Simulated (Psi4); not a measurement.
## Excited-state calculation, with input and output: C$_{2}$HF$_{3}$O$_{2}$

- system: C$_{2}$HF$_{3}$O$_{2}$, SMILES O=C(O)C(F)(F)F
- method: TDDFT (B3LYP)/6-31G*, RKS (Psi4 1.11)

The geometry was optimised with B3LYP/6-31G*.

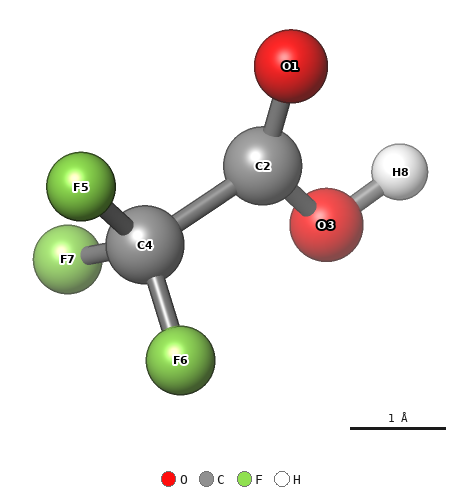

Fig. 1: The input geometry (ball-and-stick view, seen at a tilt; atoms are numbered from 1 in the order of the input).

**The input (job.in)**
```python
memory 1600 MB

molecule system {
  0 1
  O
  C 1 1.20257
  O 2 1.341358 1 126.14097
  C 2 1.543875 1 123.97125 3 -179.9682
  F 4 1.333394 2 110.20345 1 -0.01392
  F 4 1.344212 5 108.88923 2 120.99089
  F 4 1.344213 5 108.88901 6 118.0223
  H 3 0.976519 2 107.01703 1 0.01135
}

set {
  basis 6-31G*
  save_jk true
}

from psi4.driver.procrouting.response.scf_response import tdscf_excitations
result, w = energy("b3lyp", return_wfn=True)
states = tdscf_excitations(w, states=6, tda=False)
```

Command:
```bash
psi4 -i job.in -o job.out -n 1
```

**The program's output**
```
Psi4 1.11 release

   => Loading Basis Set <=

    Name: 6-31G*
    Role: ORBITAL
    Keyword: BASIS

         ---------------------------------------------------------
                                   SCF
                              RKS Reference
                        1 Threads,   1525 MiB Core
         ---------------------------------------------------------

  ==> Geometry <==

    Molecular point group: c1
    Full point group: C1

    Geometry (in Angstrom), charge = 0, multiplicity = 1:

       Center              X                  Y                   Z               Mass
    ------------   -----------------  -----------------  -----------------  -----------------
         O            0.000542973206    -0.796799835835    -1.800601550850    15.994914619570
         C            0.000542973206    -0.796799835835    -0.598031550850    12.000000000000
         O            0.000542973206    -1.880038123844     0.193066480721    15.994914619570
         C           -0.000167647281     0.483563388692     0.264650038105    12.000000000000
         F           -0.000463670450     1.564686480684    -0.515806451117    18.998403162730
         F            1.089928772325     0.514480070471     1.050550703390    18.998403162730
         F           -1.090655053182     0.513524881276     1.050046826934    18.998403162730
         H            0.000727947234    -2.661538504067    -0.392464456854     1.007825032230

  Running in c1 symmetry.

  Rotational constants: A =      0.12735  B =      0.08285  C =      0.06866 [cm^-1]
  Rotational constants: A =   3817.73611  B =   2483.72048  C =   2058.42922 [MHz]
  Nuclear repulsion =  335.716642361672768

  Charge       = 0
  Multiplicity = 1
  Electrons    = 56
  Nalpha       = 28
  Nbeta        = 28

  ==> Algorithm <==

  SCF Algorithm Type is DF.
  DIIS enabled.
  MOM disabled.
  Fractional occupation disabled.
  Guess Type is SAD.
  Energy threshold   = 1.00e-06
  Density threshold  = 1.00e-06
  Integral threshold = 1.00e-12

  ==> Primary Basis <==

  Basis Set: 6-31G*
    Blend: 6-31G*
    Number of shells: 44
    Number of basis functions: 107
    Number of Cartesian functions: 107
    Spherical Harmonics?: false
    Max angular momentum: 2

  ==> DFT Potential <==

   => LibXC <=

    Version 7.1.2

   => Composite Functional: B3LYP <=

    B3LYP Hyb-GGA Exchange-Correlation Functional

    Deriv               =              1
    GGA                 =           TRUE
    Meta                =          FALSE

    Exchange Hybrid     =           TRUE
    MP2 Hybrid          =          FALSE

   => Exchange Functionals <=

    0.0800   Slater exchange
    0.7200         Becke 88

   => Exact (HF) Exchange <=

    0.2000               HF

   => Correlation Functionals <=

    0.1900   Vosko, Wilk & Nusair (VWN5_RPA)
    0.8100   Lee, Yang & Parr

   => LibXC Density Thresholds  <==

    XC_HYB_GGA_XC_B3LYP:  1.00E-15

   => Molecular Quadrature <=

    Radial Scheme          =       TREUTLER
    Pruning Scheme         =           NONE
    Nuclear Scheme         =       TREUTLER

    Blocking Scheme        =         OCTREE
    BS radius alpha        =              1
    Pruning alpha          =              1
    Radial Points          =             75
    Spherical Points       =            302
    Total Points           =         170338
    Total Blocks           =           1339
    Max Points             =            256
    Max Functions          =            104
    Weights Tolerance      =       1.00E-15

   => Loading Basis Set <=

    Name: (6-31G* AUX)
    Role: JKFIT
    Keyword: DF_BASIS_SCF

  ==> Integral Setup <==

  DFHelper Memory: AOs need 0.055 GiB; user supplied 0.690 GiB.
  SCF_SUBTYPE=INCORE selected. In-core MEM_DF algorithm will be used.
  Using in-core AOs.

  ==> MemDFJK: Density-Fitted J/K Matrices <==

    J tasked:                   Yes
    K tasked:                   Yes
    wK tasked:                   No
    Memory [MiB]:               706
    Algorithm:                 Core
    Schwarz Cutoff:           1E-12
    Mask sparsity (%):       1.1355
    Fitting Condition:        1E-10

   => Auxiliary Basis Set <=

  Basis Set: (6-31G* AUX)
    Blend: CC-PVDZ-JKFIT
    Number of shells: 177
    Number of basis functions: 592
    Number of Cartesian functions: 592
    Spherical Harmonics?: false
    Max angular momentum: 3

  Cached 100.0% of DFT collocation blocks in 0.427 [GiB].

  Minimum eigenvalue in the overlap matrix is 1.7561753567E-03.
  Reciprocal condition number of the overlap matrix is 2.6780868845E-04.
    Using symmetric orthogonalization.

  ==> Pre-Iterations <==

  SCF Guess: Superposition of Atomic Densities via on-the-fly atomic UHF (no occupation information).

   -------------------------
    Irrep   Nso     Nmo
   -------------------------
     A        107     107
   -------------------------
    Total     107     107
   -------------------------

  ==> Iterations <==

                           Total Energy        Delta E     RMS |[F,P]|

   @DF-RKS iter SAD:  -526.37974399082191   -5.26380e+02   0.00000e+00
   @DF-RKS iter   1:  -526.56068150764952   -1.80938e-01   7.52078e-03 ADIIS/DIIS
   @DF-RKS iter   2:  -526.14674382138253    4.13938e-01   1.24892e-02 ADIIS/DIIS
   @DF-RKS iter   3:  -526.75777083818309   -6.11027e-01   2.33068e-03 ADIIS/DIIS
   @DF-RKS iter   4:  -526.77922696043868   -2.14561e-02   8.55584e-04 ADIIS/DIIS
   @DF-RKS iter   5:  -526.78212682920446   -2.89987e-03   1.91972e-04 ADIIS/DIIS
   @DF-RKS iter   6:  -526.78230202529528   -1.75196e-04   3.11948e-05 DIIS
   @DF-RKS iter   7:  -526.78230644690200   -4.42161e-06   8.44551e-06 DIIS
   @DF-RKS iter   8:  -526.78230676004125   -3.13139e-07   1.29565e-06 DIIS
   @DF-RKS iter   9:  -526.78230676646524   -6.42399e-09   6.76261e-07 DIIS
  Energy and wave function converged.

  ==> Post-Iterations <==

   Electrons on quadrature grid:
      Ntotal   =   56.0000021150 ; deviation = 2.115e-06

    Orbital Energies [Eh]
    ---------------------

    Doubly Occupied:

       1A    -24.745045     2A    -24.744392     3A    -24.744389
       4A    -19.235394     5A    -19.181250     6A    -10.457123
       7A    -10.361540     8A     -1.325456     9A     -1.238372
      10A     -1.236274    11A     -1.144865    12A     -1.058777
      13A     -0.766831    14A     -0.669447    15A     -0.608429
      16A     -0.603707    17A     -0.585898    18A     -0.513777
      19A     -0.487151    20A     -0.477057    21A     -0.467674
      22A     -0.463092    23A     -0.438872    24A     -0.432946
      25A     -0.416822    26A     -0.408238    27A     -0.355735
      28A     -0.313435

    Virtual:

      29A     -0.038676    30A      0.045886    31A      0.143643
      32A      0.189671    33A      0.196252    34A      0.198452
      35A      0.283946    36A      0.366613    37A      0.458843
      38A      0.484480    39A      0.511874    40A      0.578987
      41A      0.592303    42A      0.624331    43A      0.649576
      44A      0.742725    45A      0.818731    46A      0.864158
      47A      0.868749    48A      0.913779    49A      0.980955
      50A      0.992507    51A      1.055410    52A      1.066331
      53A      1.112047    54A      1.116961    55A      1.199596
      56A      1.288685    57A      1.310504    58A      1.311933
      59A      1.348181    60A      1.353577    61A      1.360155
      62A      1.363383    63A      1.385097    64A      1.456431
      65A      1.578543    66A      1.580695    67A      1.633353
      68A      1.674780    69A      1.713146    70A      1.717058
      71A      1.745625    72A      1.805523    73A      1.805890
      74A      1.818985    75A      1.847748    76A      1.887673
      77A      1.932092    78A      1.955274    79A      1.964033
      80A      2.017053    81A      2.021827    82A      2.040649
      83A      2.089628    84A      2.133564    85A      2.189641
      86A      2.207472    87A      2.341799    88A      2.470189
      89A      2.470968    90A      2.568017    91A      2.614834
      92A      2.676566    93A      2.755786    94A      2.791424
      95A      2.884535    96A      2.942177    97A      3.009226
      98A      3.036162    99A      3.073247   100A      3.089511
     101A      3.779070   102A      4.036954   103A      4.287561
     104A      4.302041   105A      4.517060   106A      4.762251
     107A      5.432118

    Final Occupation by Irrep:
              A
    DOCC [    28 ]
    NA   [    28 ]
    NB   [    28 ]

  @DF-RKS Final Energy:  -526.78230676646524

   => Energetics <=

    Nuclear Repulsion Energy =            335.7166423616727684
    One-Electron Energy =               -1395.3554673474368428
    Two-Electron Energy =                 581.1904022910956655
    DFT Exchange-Correlation Energy =     -48.3338840717967884
    Empirical Dispersion Energy =           0.0000000000000000
    VV10 Nonlocal Energy =                  0.0000000000000000
    Total Energy =                       -526.7823067664652399

Computation Completed

Properties will be evaluated at   0.000000,   0.000000,   0.000000 [a0]

Properties computed using the SCF density matrix

 Multipole Moments:

 ------------------------------------------------------------------------------------
     Multipole            Electronic (a.u.)      Nuclear  (a.u.)        Total (a.u.)
 ------------------------------------------------------------------------------------

 L = 1.  Multiply by 2.5417464519 to convert [e a0] to [Debye]
 Dipole X            :         -0.0015285            0.0018102            0.0002816
 Dipole Y            :          4.1561043           -4.9537998           -0.7976955
 Dipole Z            :          2.0110622           -1.8706671            0.1403952
 Magnitude           :                                                    0.8099562

 ------------------------------------------------------------------------------------

	total time  =          7 seconds =       0.12 minutes

******************************************************************************************
**********                               WARNING                                **********
**********       The names of excited state variables changed between 1.5       **********
**********     and 1.6. For a quick solution, remove the symmetry specifier     **********
**********   from the variable name. For full details, see 'Notes on Psivars'   **********
**********                        in the documentation.                         **********
******************************************************************************************

         ---------------------------------------------------------
                         TDSCF excitation energies
         ---------------------------------------------------------

  ==> Options <==

     Residual threshold  : 1.0000e-04
     Initial guess       : denominators
     Reference           : RHF
     Solver type         : RPA (Hamiltonian)

  ==> Requested Excitations <==

      6 singlet states with A symmetry

  ==> Seeking the lowest 6 singlet states with A symmetry

                        Generalized Hamiltonian Solver

  ==> Options <==

    Max number of iterations        = 60
    Eigenvector tolerance           = 1.0000e-04
    Max number of expansion vectors = 1200

  => Iterations <=
                              Max[D[value]]     Max[|R|]   # vectors
  HamiltonianSolver iter   1:   3.54975e-01  1.79557e-01     24
  HamiltonianSolver iter   2:   8.88830e-03  2.41818e-01     36
  HamiltonianSolver iter   3:   1.03557e-02  6.17277e-02     48
  HamiltonianSolver iter   4:   6.42787e-04  1.76275e-02     60
  HamiltonianSolver iter   5:   4.10344e-05  5.57594e-03     72
  HamiltonianSolver iter   6:   2.67050e-06  1.87622e-03     84
  HamiltonianSolver iter   7:   2.31581e-07  5.73506e-04     94
  HamiltonianSolver iter   8:   1.60453e-08  1.84938e-04    102
  HamiltonianSolver iter   9:   1.28315e-09  8.56966e-05    104      Converged

******************************************************************************************
**********                               WARNING                                **********
**********  Length-gauge rotatory strengths are **NOT** gauge-origin invariant  **********
******************************************************************************************

                                    Excitation Energy         Total Energy        Oscillator Strength             Rotatory Strength
     #   Sym: GS->ES (Trans)        au              eV              au          au (length)    au (velocity)    au (length)    au (velocity)
    ---- -------------------- --------------- --------------- --------------- --------------- --------------- --------------- ---------------
     1        A->A (1 A)       0.20443         5.56270        -526.57788       0.0011          0.0017          0.0000          0.0000
     2        A->A (1 A)       0.29962         8.15294        -526.48269       0.0476          0.0404         -0.0000         -0.0000
     3        A->A (1 A)       0.31477         8.56539        -526.46753       0.0034          0.0038         -0.0001         -0.0001
     4        A->A (1 A)       0.33297         9.06070        -526.44933       0.1452          0.1361          0.0000          0.0000
     5        A->A (1 A)       0.33615         9.14721        -526.44615       0.0003          0.0002          0.0000          0.0000
     6        A->A (1 A)       0.34648         9.42818        -526.43583       0.0011          0.0081          0.0000          0.0000

Contributing excitations and de-excitations
Only contributions with abs(coeff) > 1.00e-01 will be printed:

Excited State    1 (1 A):   0.20443 au   222.89 nm f = 0.0011
  Sums of squares: Xssq =  1.001033e+00; Yssq =  1.032648e-03; Xssq - Yssq =  1.000000e+00
     28a  ->  29a     0.995873 (99.176%)

Excited State    2 (1 A):   0.29962 au   152.07 nm f = 0.0476
  Sums of squares: Xssq =  1.006555e+00; Yssq =  6.554541e-03; Xssq - Yssq =  1.000000e+00
     27a  ->  29a    -0.784327 (61.517%)
     28a  ->  30a    -0.596790 (35.616%)

Excited State    3 (1 A):   0.31477 au   144.75 nm f = 0.0034
  Sums of squares: Xssq =  1.001244e+00; Yssq =  1.243922e-03; Xssq - Yssq =  1.000000e+00
     26a  ->  29a     0.983005 (96.630%)

Excited State    4 (1 A):   0.33297 au   136.84 nm f = 0.1452
  Sums of squares: Xssq =  1.009165e+00; Yssq =  9.165117e-03; Xssq - Yssq =  1.000000e+00
     24a  ->  29a    -0.116728 ( 1.363%)
     25a  ->  29a    -0.156413 ( 2.447%)
     27a  ->  29a     0.551394 (30.403%)
     28a  ->  30a    -0.783261 (61.350%)
     28a  ->  35a     0.106740 ( 1.139%)

Excited State    5 (1 A):   0.33615 au   135.54 nm f = 0.0003
  Sums of squares: Xssq =  1.000676e+00; Yssq =  6.755338e-04; Xssq - Yssq =  1.000000e+00
     25a  ->  29a     0.984653 (96.954%)
     27a  ->  29a     0.101463 ( 1.029%)
     28a  ->  30a    -0.114882 ( 1.320%)

Excited State    6 (1 A):   0.34648 au   131.50 nm f = 0.0011
  Sums of squares: Xssq =  1.000381e+00; Yssq =  3.810146e-04; Xssq - Yssq =  1.000000e+00
     27a  ->  30a    -0.991848 (98.376%)

******************************************************************************************
**********                               WARNING                                **********
**********       The names of excited state variables changed between 1.5       **********
**********     and 1.6. For a quick solution, remove the symmetry specifier     **********
**********   from the variable name. For full details, see 'Notes on Psivars'   **********
**********                        in the documentation.                         **********
******************************************************************************************

    Psi4 run time: 0:00:38.25
```

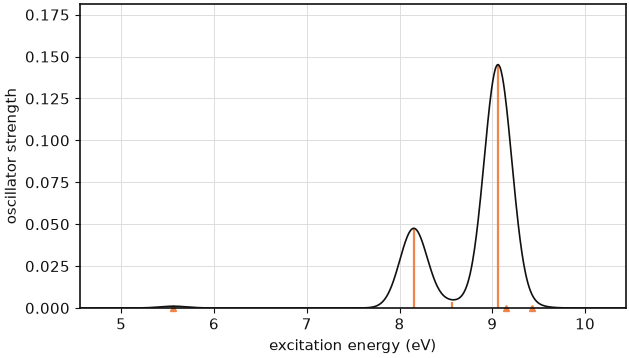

Fig. 2: Computed excitations as sticks (degenerate states added up, dark ones marked on the axis), with a Gaussian envelope of 0.35 eV full width at half maximum, scaled to the tallest. Of the 6 states the lowest lies at 5.56 eV (f = 0.001); the strongest line is at 9.06 eV, or 137 nm (f = 0.145).

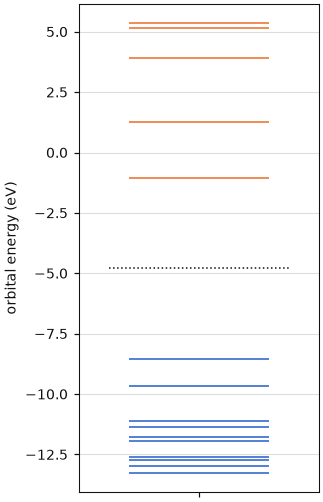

Fig. 3: Orbital energies near the frontier; the dotted line parts filled from empty levels, and levels within 0.02 eV of each other stand side by side. Highest filled −8.53 eV, lowest empty −1.05 eV, 7.48 eV apart.

**Summary**

```json
{"quantity": "outcome", "value": "converged"}
{"quantity": "total energy", "value": "−526.782307 hartree"}
{"quantity": "basis functions", "value": "107"}
{"quantity": "HOMO", "value": "−8.53 eV"}
{"quantity": "LUMO", "value": "−1.05 eV"}
{"quantity": "dipole moment", "value": "2.06 D"}
{"quantity": "lowest excitation", "value": "5.56 eV"}
{"quantity": "hardware", "value": "1 thread of Intel Xeon (Granite Rapids), 12 GiB of memory available, shared host"}
{"quantity": "wall time", "value": "40 s"}
{"quantity": "peak memory", "value": "0.72 GiB"}
```
